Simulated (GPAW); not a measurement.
**Core-hole calculation of the C K edge in Sc3SnC (Pm-3m)**

What does one-electron theory with a core hole give for the C K edge of Sc3SnC (Pm-3m)?

Method: X-ray absorption from dipole matrix elements to empty bands, plane-wave PAW LDA, in GPAW 26.7.0.

## (1) The starting structure

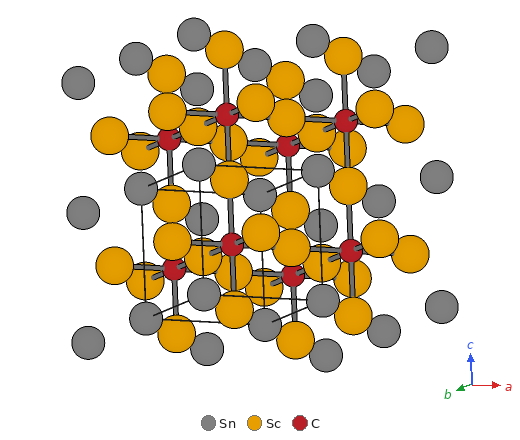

Start, viewed from a free direction; tin grey, scandium orange, carbon red. 2×2×2 cells are drawn. Some periodic images of atoms are drawn too.

Structure file:

```cif
data_structure
_symmetry_space_group_name_H-M 'P 1'
_symmetry_Int_Tables_number 1
_cell_length_a 4.5303
_cell_length_b 4.5303
_cell_length_c 4.5303
_cell_angle_alpha 90.000
_cell_angle_beta 90.000
_cell_angle_gamma 90.000
_cell_volume 92.98
loop_
_atom_site_label
_atom_site_type_symbol
_atom_site_fract_x
_atom_site_fract_y
_atom_site_fract_z
_atom_site_occupancy
Sn1 Sn 0.00000 0.00000 0.00000 1
Sc2 Sc 0.50000 0.00000 0.50000 1
Sc3 Sc 0.50000 0.50000 0.00000 1
Sc4 Sc 0.00000 0.50000 0.50000 1
C5 C 0.50000 0.50000 0.50000 1
```

## (2) The field without a hole

The ground state comes first: it tells whether the system has a gap, which decides how the excited electron is treated.

Input file scf.py:

```python
import numpy as np
from ase import Atoms
from ase.parallel import parprint, paropen
from gpaw import GPAW, PW, FermiDirac, Mixer, MixerDif, setup_paths
from gpaw.test import gen
setup_paths.insert(0, '.')
gen('C', name='nch1s', xcname='LDA', corehole=(1, 0, 0), write_xml=True)
from gpaw.mpi import world
world.barrier()

atoms = Atoms('SnSc3C',
    cell=[[4.53027743, 0, 0],
     [0, 4.53027743, 0],
     [0, 0, 4.53027743]],
    scaled_positions=[[0, 0, 0],
     [0.5, 0, 0.5],
     [0.5, 0.5, 0],
     [0, 0.5, 0.5],
     [0.5, 0.5, 0.5]],
    pbc=True)
atoms.calc = calc = GPAW(legacy_gpaw=True, mode=PW(430, force_complex_dtype=True), xc='LDA', setups={4: 'nch1s'},
    kpts={'size': (6, 6, 6), 'gamma': True}, occupations=FermiDirac(0.05),
    charge=0, mixer=Mixer(0.1, 5, 50), maxiter=150,
    convergence={'density': 0.0001, 'eigenstates': 1e-6}, txt='scf.txt')
energy = atoms.get_potential_energy() + calc.get_reference_energy()
ef = calc.get_fermi_level()
out = dict(energy=energy, fermi=ef, forces=atoms.get_forces().tolist())
parprint(f'all-electron energy {energy:.4f} eV, Fermi level {ef:.4f} eV')
ev = np.array([[calc.get_eigenvalues(k, s) for k in range(len(calc.get_ibz_k_points()))] for s in range(calc.get_number_of_spins())])
out['homo'], out['lumo'], out['counts'] = ev[ev < ef].max(), ev[ev > ef].min(), sorted(set((ev < ef).sum((0, 2)).tolist()))
out['filled'] = (ev[:, 0] < ef).sum(1).tolist()
import json
with paropen('out.json', 'w') as f:
    json.dump(out, f)
```

Started as:

```sh
> OMP_NUM_THREADS=1 mpirun -n 4 gpaw python scf.py
```

Numbers of over 12 decimals in the logs are rounded to 6 here.

What it wrote:

```text
Input parameters:
  convergence: {density: 0.0001,
                eigenstates: 1e-06}
  kpts: {gamma: True,
         size: (6, 6, 6)}
  maxiter: 150
  mixer: {backend: pulay,
          beta: 0.1,
          method: separate,
          nmaxold: 5,
          weight: 50}
  mode: {ecut: 430.0,
         force_complex_dtype: True,
         name: pw}
  occupations: {fixmagmom: False,
                name: fermi-dirac,
                width: 0.05}
  setups: {4: nch1s}

Initialize ...

[... PAW data sets ...]

Reference energy: -231109.273995  # eV

Spin-paired calculation

[... convergence settings ...]
Symmetries present (total): 48
  [... symmetry matrices ...]

216 k-points: 6 x 6 x 6 Monkhorst-Pack grid + [1/12,1/12,1/12]
20 k-points in the irreducible part of the Brillouin zone
       k-points in crystal coordinates                weights
   0:     0.00000000    0.00000000    0.00000000          1/216
   1:     0.16666667    0.00000000    0.00000000          6/216
   2:     0.16666667    0.16666667    0.00000000         12/216
   3:     0.16666667    0.16666667    0.16666667          8/216
   4:     0.33333333    0.00000000    0.00000000          6/216
   5:     0.33333333    0.16666667    0.00000000         24/216
   6:     0.33333333    0.16666667    0.16666667         24/216
   7:     0.33333333    0.33333333    0.00000000         12/216
   8:     0.33333333    0.33333333    0.16666667         24/216
   9:     0.33333333    0.33333333    0.33333333          8/216
          ...
  19:     0.50000000    0.50000000    0.50000000          1/216

Wave functions: Plane wave expansion
  Cutoff energy: 430.000 eV
  Number of coefficients (min, max): 1856, 1924
  Pulay-stress correction: 0.000000 eV/Ang^3 (de/decut=0.000000)
  Using FFTW library
  Wavefunction extrapolation:
    Improved wavefunction reuse through dual PAW basis

Occupation numbers: Fermi-Dirac:
  width: 0.0500  # eV

Eigensolver
   Davidson(niter=2)

Densities:
  Coarse grid: 24*24*24 grid
  Fine grid: 48*48*48 grid
  Total Charge: 0.000000

Density mixing:
  Method: separate
  Backend: pulay
  Linear mixing parameter: 0.1
  old densities: 5
  Width of damping distribution: 1.1
  Damping of long wavelength oscillations: 50

[... Hamiltonian set-up ...]
Number of atoms: 5
Number of atomic orbitals: 52
Number of bands in calculation: 35
Number of valence electrons: 51
Bands to converge: occupied

... initialized

Initializing position-dependent things.

Density initialized from atomic densities
Creating initial wave functions:
  35 bands from LCAO basis set

Positions:
   0 Sn     0.000000    0.000000    0.000000    ( 0.0000,  0.0000,  0.0000)
   1 Sc     2.265139    0.000000    2.265139    ( 0.0000,  0.0000,  0.0000)
   2 Sc     2.265139    2.265139    0.000000    ( 0.0000,  0.0000,  0.0000)
   3 Sc     0.000000    2.265139    2.265139    ( 0.0000,  0.0000,  0.0000)
   4 C      2.265139    2.265139    2.265139    ( 0.0000,  0.0000,  0.0000)

Unit cell:
           periodic     x           y           z      points  spacing
  1. axis:    yes    4.530277    0.000000    0.000000    24     0.1888
  2. axis:    yes    0.000000    4.530277    0.000000    24     0.1888
  3. axis:    yes    0.000000    0.000000    4.530277    24     0.1888

  Lengths:   4.530277   4.530277   4.530277
  Angles:   90.000000  90.000000  90.000000

Effective grid spacing dv^(1/3) = 0.1888

iter:   1   -38.484694
iter:   2   -36.240225   -0.10  -1.20
iter:   3   -34.584931   +0.40  -1.29
iter:   4   -34.660777   -0.48  -1.66
iter:   5   -34.708601   -0.69  -1.63
iter:   6   -34.845527   -0.70  -1.60
iter:   7   -34.858437   -1.15  -2.09
iter:   8   -34.851547c  -1.53  -2.09
iter:   9   -34.889470   -1.71  -2.09
iter:  10   -34.864701   -2.16  -2.06
iter:  11   -35.112796   -0.40  -2.06
iter:  12   -34.709489   -1.50  -1.90
iter:  13   -34.691389   -1.98  -2.43
iter:  14   -34.693400c  -2.42  -2.79
iter:  15   -34.693239c  -3.12  -2.83
iter:  16   -34.703222c  -2.43  -2.88
iter:  17   -34.700608c  -3.10  -2.67
iter:  18   -34.692485c  -2.87  -2.74
iter:  19   -34.693150c  -2.80  -3.32
[...]
iter:  28   -34.692952c  -5.09  -3.69
iter:  29   -34.692952c  -5.51  -3.91
iter:  30   -34.692948c  -6.10c -4.00
iter:  31   -34.692949c  -5.49  -3.99
iter:  32   -34.692947c  -5.69  -4.09c
iter:  33   -34.692946c  -5.97  -4.14c
iter:  34   -34.692943c  -6.26c -4.47c

Converged after 34 iterations.

Dipole moment: (-0.000000, -0.000000, 0.000000) |e|*Ang

Energy contributions relative to reference atoms: (reference = -231109.273995)

Kinetic:         +7.071305
Potential:       -7.189330
External:        +0.000000
XC:             -35.164363
Entropy (-ST):   -0.022253
Local:           +0.600571
SIC:             +0.000000
--------------------------
Free energy:    -34.704070
Extrapolated:   -34.692943

Showing only first 2 kpts
 Kpt  Band  Eigenvalues  Occupancy
  0    23      6.39379    2.00000
  0    24      6.94927    1.99996
  0    25      6.94927    1.99996
  0    26      6.94927    1.99996

  1    23      6.57831    2.00000
  1    24      6.57831    2.00000
  1    25      6.60019    2.00000
  1    26      7.02968    1.99978

Fermi level: 7.48519

No gap
No difference between direct/indirect transitions

Forces in eV/Ang:
  0 Sn   -0.00000    0.00000    0.00000
  1 Sc   -0.00000    0.00000    0.00000
  2 Sc    0.00000    0.00000    0.00000
  3 Sc    0.00000    0.00000    0.00000
  4 C     0.00000    0.00000    0.00000
Scalar-relativistic atomic LDA calculation for C (Carbon, Z=6)
Core hole in 1s state (1s occupation: 2.0)
300 radial gridpoints.
|------------------------------------------------|
|------------------------------------------------|
[... the atom generator's iteration count ...]

Energy contributions:
-------------------------
Kinetic:      +37.233774
XC:            -4.729621
Potential:    -69.944456
-------------------------
Total:        -37.440303

state      eigenvalue         ekin         rmax
-----------------------------------------------
1s^2.0 :    -9.951671    15.733548        0.175
2s^2.0 :    -0.501207     1.649369        1.216
2p^2.0 :    -0.198967     1.233970        1.191
-----------------------------------------------
(units: Bohr and Hartree)

Generating PAW setup
Kinetic energy of the core from tauc = 31.481335
Cutoffs:
rc(s)=1.200
rc(p)=1.200
rc(d)=1.200
rc(vbar)=1.080
rc(comp)=1.200
rc(nct)=1.200

Kinetic energy of the core states: 31.467096
Charge: 0.0
Core electrons: 2.0
Valence electrons: 4.0
Pseudo-core charge: 0.032813
Shape function alpha=6.944
Pseudo-electron charge 4.032078
state    eigenvalue         norm
--------------------------------
2s(2) :    -0.501207     1.045313
*s    :     0.498793
2p(2) :    -0.198967     0.954320
*p    :     0.801033
*d    :     0.000000
--------------------------------

Diagonalizing with gridspacing h=0.050

state   all-electron     PAW
-------------------------------
2s:      -0.501207    -0.501829
2p:      -0.198967    -0.199729
*d:                    0.045938
*f:                    0.074849
-------------------------------
all-electron energy -231143.9669 eV, Fermi level 7.4852 eV
```

It took 17 s on 4 MPI ranks of Intel Xeon Platinum 8488C (Sapphire Rapids), shared host; peak memory 0.2 GiB.

The mesh shows no gap, so the system is treated as a metal and the core electron is put at the Fermi level (neutral cell).

## (3) Spectrum without a core hole, C atom 5

This cheap baseline ignores the attraction of the hole: it shows the absorber's empty states as they are in the ground state. The data set with a hole of occupation 0 only carries the core orbital.

The absorber has 6 Sc at 2.27 Å (octahedral, site symmetry m-3m).

Input file xas.py:

```python
import numpy as np
from ase import Atoms
from ase.parallel import parprint, paropen
from gpaw import GPAW, PW, FermiDirac, Mixer, MixerDif, setup_paths
from gpaw.test import gen
setup_paths.insert(0, '.')
gen('C', name='nch1s', xcname='LDA', corehole=(1, 0, 0), write_xml=True)
from gpaw.mpi import world
world.barrier()

atoms = Atoms('SnSc3C',
    cell=[[4.53027743, 0, 0],
     [0, 4.53027743, 0],
     [0, 0, 4.53027743]],
    scaled_positions=[[0, 0, 0],
     [0.5, 0, 0.5],
     [0.5, 0.5, 0],
     [0, 0.5, 0.5],
     [0.5, 0.5, 0.5]],
    pbc=True)
atoms.calc = calc = GPAW(legacy_gpaw=True, mode=PW(430, force_complex_dtype=True), xc='LDA', setups={4: 'nch1s'},
    kpts={'size': (8, 8, 8), 'gamma': True}, occupations=FermiDirac(0.1),
    charge=0, mixer=Mixer(0.1, 5, 50), maxiter=150,
    convergence={'density': 0.0001, 'eigenstates': 1e-6}, txt='scf.txt')
energy = atoms.get_potential_energy() + calc.get_reference_energy()
ef = calc.get_fermi_level()
out = dict(energy=energy, fermi=ef, forces=atoms.get_forces().tolist())
parprint(f'all-electron energy {energy:.4f} eV, Fermi level {ef:.4f} eV')
ev = np.array([[calc.get_eigenvalues(k, s) for k in range(len(calc.get_ibz_k_points()))] for s in range(calc.get_number_of_spins())])
out['homo'], out['lumo'], out['counts'] = ev[ev < ef].max(), ev[ev > ef].min(), sorted(set((ev < ef).sum((0, 2)).tolist()))
out['filled'] = (ev[:, 0] < ef).sum(1).tolist()

from ase.units import Ha
from gpaw.xas import dipole_matrix_elements
nb = int(calc.get_number_of_electrons() / 2) + 73
top, nb = nb, nb + 8 + nb // 12
nscf = calc.fixed_density(kpts={'size': (7, 7, 7), 'gamma': True}, nbands=nb,
    convergence={'bands': top, 'eigenstates': 5e-3}, maxiter=60, txt='nscf.txt')
cell = atoms.cell.array
ops = [cell.T @ U.T @ np.linalg.inv(cell.T) for U in nscf.wfs.kd.symmetry.op_scc]
E = np.arange(-25, 34, 0.1)
fwhm = np.interp(E, [4, 25], [0.9, 3.5])
Y, X, zero, highest = 0, 0, 1e9, 1e9
for spin in range(nscf.get_number_of_spins()):
    wfs = nscf.wfs
    mine = wfs.bd.get_slice()  # this rank's bands
    A = dipole_matrix_elements(wfs.setups[4])
    eps = np.zeros((wfs.kd.nibzkpts, nb))
    d = np.zeros((3, A.shape[1], wfs.kd.nibzkpts, nb), complex)
    for kpt in wfs.kpt_u:
        if kpt.s == spin and 4 in kpt.P_ani:
            eps[kpt.k, mine] = kpt.eps_n * Ha
            d[:, :, kpt.k, mine] = (kpt.weight * wfs.nspins / 2) ** 0.5 * np.inner(A, kpt.P_ani[4])
    world.sum(eps)
    world.sum(d)
    T = np.einsum('amkn,bmkn->abkn', d, d.conj()).real
    T = sum(np.einsum('ai,ijkn,bj->abkn', R, T, R) for R in ops) / len(ops)
    empty = eps > ef
    zero, highest = min(zero, eps[empty].min()), min(highest, eps[:, top - 1].min())
    lines = [(eps, T, empty)] if spin == 0 else lines + [(eps, T, empty)]
for eps, T, empty in lines:
    f = np.einsum('aakn->akn', T).reshape(3, -1)
    x = eps.ravel() - zero
    w = np.interp(x, E, fwhm) / 2.35482
    g = np.exp(-0.5 * ((E[:, None] - x) / w) ** 2) / (w * (2 * np.pi) ** 0.5)
    Y = Y + (f * empty.ravel()) @ g.T
    X = X + (f * ~empty.ravel()) @ g.T
out.update(E=E.round(2).tolist(), xas=Y.tolist(), xes=X.tolist(), zero=zero, valid=highest - zero, nk=len(eps), nb=nb)
for i in range(0, len(E), 10):
    parprint(f'{E[i]:7.2f}', *(f'{v:10.3e}' for v in Y[:, i]))
import json
with paropen('out.json', 'w') as f:
    json.dump(out, f)
```

Started as:

```sh
> OMP_NUM_THREADS=1 mpirun -n 4 gpaw python xas.py
```

What it wrote:

```text
Input parameters:
  convergence: {density: 0.0001,
                eigenstates: 1e-06}
  kpts: {gamma: True,
         size: (8, 8, 8)}
  maxiter: 150
  mixer: {backend: pulay,
          beta: 0.1,
          method: separate,
          nmaxold: 5,
          weight: 50}
  mode: {ecut: 430.0,
         force_complex_dtype: True,
         name: pw}
  occupations: {fixmagmom: False,
                name: fermi-dirac,
[...]
*p    :     0.801033
*d    :     0.000000
--------------------------------

Diagonalizing with gridspacing h=0.050

state   all-electron     PAW
-------------------------------
2s:      -0.501207    -0.501829
2p:      -0.198967    -0.199729
*d:                    0.045938
*f:                    0.074849
-------------------------------
all-electron energy -231143.9724 eV, Fermi level 7.4764 eV
[...]
32.00  1.791e-04  1.791e-04  1.791e-04
  33.00  1.861e-04  1.861e-04  1.861e-04
[key lines of the parts left out:]
Converged after 31 iterations.
Dipole moment: (-0.000000, -0.000000, -0.000000) |e|*Ang
Free energy:    -34.738711
Fermi level: 7.47637
```

Run time: 38 s. Hardware: 4 MPI ranks; peak memory 0.27 GiB.

The C K spectrum, C atom 5, no core hole (energy from the lowest empty level; intensity scaled to a mean of 1 over the first 20 eV):

```tsv
E (eV)	intensity
-2.0	0.00
-0.5	0.02
1.0	1.26
2.5	0.36
4.0	2.05
5.5	1.21
7.0	1.25
8.5	1.52
10.0	1.24
11.5	1.35
13.0	0.97
14.5	0.44
16.0	0.62
17.5	0.77
19.0	0.65
20.5	0.75
22.0	0.78
23.5	0.73
25.0	0.74
26.5	0.73
28.0	0.66
29.5	0.60
31.0	0.62
```

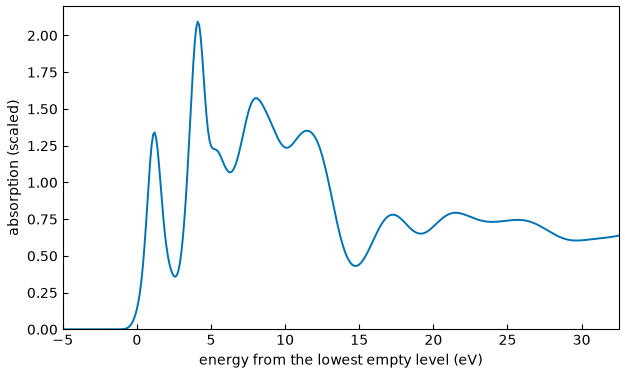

The C K edge, C atom 5, no core hole: main maxima at 4.1, 8.0 and 11.5 eV.

Main maxima below 24 eV (height): 1.2 eV (1.34), 4.1 eV (2.09), 8.0 eV (1.57), 11.5 eV (1.35), 17.3 eV (0.78) and 21.5 eV (0.79). A K edge sees empty p states; the first features are C p mixed into the empty d states of the Sc neighbours, and the broad ones above probably into the cations' higher empty bands.

The same matrix elements for filled bands give the C K emission of C atom 5 (ground-state approximation; energy from the lowest empty level, largest value 1):

```tsv
E (eV)	emission
-24.0	0.00
-22.5	0.00
-21.0	0.00
-19.5	0.00
-18.0	0.00
-16.5	0.00
-15.0	0.00
-13.5	0.00
-12.0	0.00
-10.5	0.00
-9.0	0.00
-7.5	0.00
-6.0	0.00
-4.5	0.18
-3.0	0.46
-1.5	0.46
0.0	0.01
1.5	0.00
3.0	0.00
```

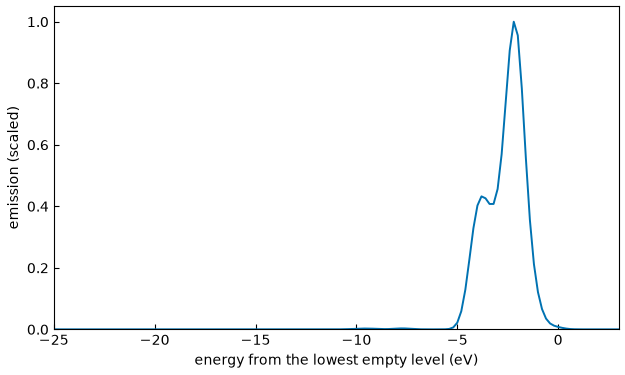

X-ray emission from the filled bands.

Emission maxima: -2.2 eV (1.00).

## (4) Reference energy of the supercell

The photon energy needs a difference of total energies, so the cell and mesh of the coming hole run are first run without a hole.

scf.py, as its differences from that of step 2:

```diff
@@ -10,14 +10,19 @@
 
-atoms = Atoms('SnSc3C',
-    cell=[[4.53027743, 0, 0],
-     [0, 4.53027743, 0],
-     [0, 0, 4.53027743]],
+atoms = Atoms('Sn2Sc6C2',
+    cell=[[4.53027743, 0, 4.53027743],
+     [0, 4.53027743, 4.53027743],
+     [-4.53027743, 0, 4.53027743]],
     scaled_positions=[[0, 0, 0],
      [0.5, 0, 0.5],
+     [0.5, 0, 0],
+     [0, 0, 0.5],
+     [0, 0.5, 0.5],
      [0.5, 0.5, 0],
-     [0, 0.5, 0.5],
-     [0.5, 0.5, 0.5]],
+     [0, 0.5, 0],
+     [0.5, 0.5, 0.5],
+     [0.25, 0.5, 0.75],
+     [0.75, 0.5, 0.25]],
     pbc=True)
-atoms.calc = calc = GPAW(legacy_gpaw=True, mode=PW(430, force_complex_dtype=True), xc='LDA', setups={4: 'nch1s'},
-    kpts={'size': (6, 6, 6), 'gamma': True}, occupations=FermiDirac(0.05),
+atoms.calc = calc = GPAW(legacy_gpaw=True, mode=PW(430, force_complex_dtype=True), xc='LDA', setups={8: 'nch1s'},
+    kpts={'size': (6, 6, 6), 'gamma': True}, occupations=FermiDirac(0.1),
     charge=0, mixer=Mixer(0.1, 5, 50), maxiter=150,
```

Started as:

```sh
> OMP_NUM_THREADS=1 mpirun -n 4 gpaw python scf.py
```

What it wrote:

```text
Input parameters:
  convergence: {density: 0.0001,
                eigenstates: 1e-06}
  kpts: {gamma: True,
         size: (6, 6, 6)}
  maxiter: 150
  mixer: {backend: pulay,
          beta: 0.1,
          method: separate,
          nmaxold: 5,
          weight: 50}
  mode: {ecut: 430.0,
         force_complex_dtype: True,
         name: pw}
  occupations: {fixmagmom: False,
                name: fermi-dirac,
[...]
2s(2) :    -0.501207     1.045313
*s    :     0.498793
2p(2) :    -0.198967     0.954320
*p    :     0.801033
*d    :     0.000000
--------------------------------

Diagonalizing with gridspacing h=0.050

state   all-electron     PAW
-------------------------------
2s:      -0.501207    -0.501829
2p:      -0.198967    -0.199729
*d:                    0.045938
*f:                    0.074849
-------------------------------
all-electron energy -462287.9407 eV, Fermi level 7.4759 eV
[key lines of the parts left out:]
Converged after 33 iterations.
Dipole moment: (-0.000000, -0.000000, -0.000000) |e|*Ang
Free energy:    -69.474778
Fermi level: 7.47587
```

The job ended after 41 s (4 MPI ranks; peak memory 0.29 GiB).

Reference energy: -462287.941 eV with the cores included.

[end of part 1 of 3]

[Banner, clock and machine lines of the logs are left out without a mark of their own.]

[Logs are printed without paths, hosts, clocks, repeated set-up lines and the standing remarks that a program may print on its own settings, such as how far it seeks lower states.]

[Hosts, paths, dates, database ids (printed as entryN), source tags and the programs' standing remarks are cut or masked in the printed files.]

[Lists of maxima count a maximum above −3 eV only where it reaches 4 % of the highest in the window and stands out from its surroundings by 2 % of it (1.5 % where it reaches 55 %); shoulders and weaker maxima are passed over, and of the rest the first, up to two pre-edge ones and the few strongest are named.]
